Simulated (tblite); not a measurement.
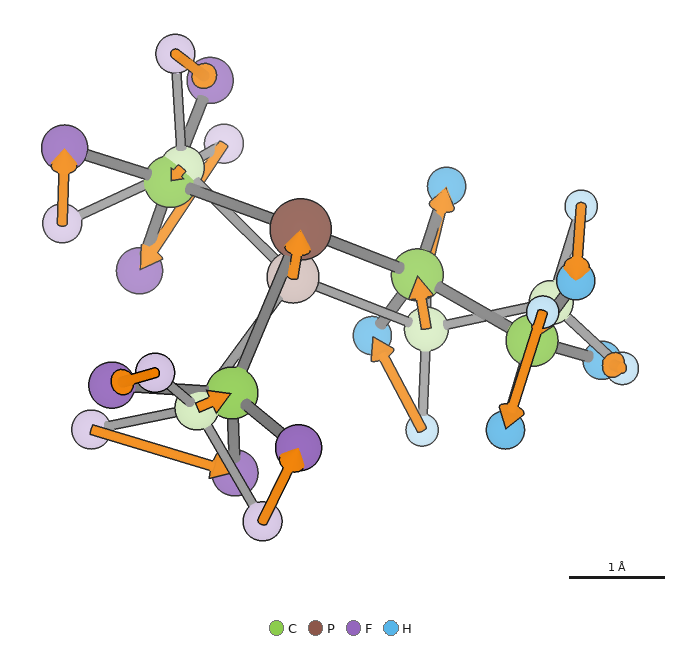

This is a relaxation of C4H5F6P. The starting structure is drawn faded, the final one solid; orange arrows show the displacements, at their true length. The two geometries are superimposed by the best rigid fit.

The picture is a ball-and-stick view, seen at a tilt.

All numbers below come from GFN2-xTB geometry optimisation, gas phase in tblite 0.8.0. 

**Describe the change and its energy.**

An F atom moves most after the best rigid fit: 1.66 Å. By element the largest moves are F 1.66 Å, H 1.46 Å, P 0.61 Å, C 0.58 Å. Among the contacts that change: C–F 1.407 → 1.334 Å, C–P 1.844 → 1.904 Å, C–F 1.386 → 1.337 Å, C–P 1.873 → 1.899 Å. Among the angles between lasting bonds that change: C–P–C 113.0° → 95.9°, C–P–C 114.1° → 98.4°, C–P–C 107.2° → 94.6°. Groups turn about C–P by about 70°, C–P by about 50°, C–C by about 30°. The energy falls by 1.564 eV in 143 geometry steps. Cost: 1.1 s on 1 thread of Arm Neoverse V1, on a shared host.
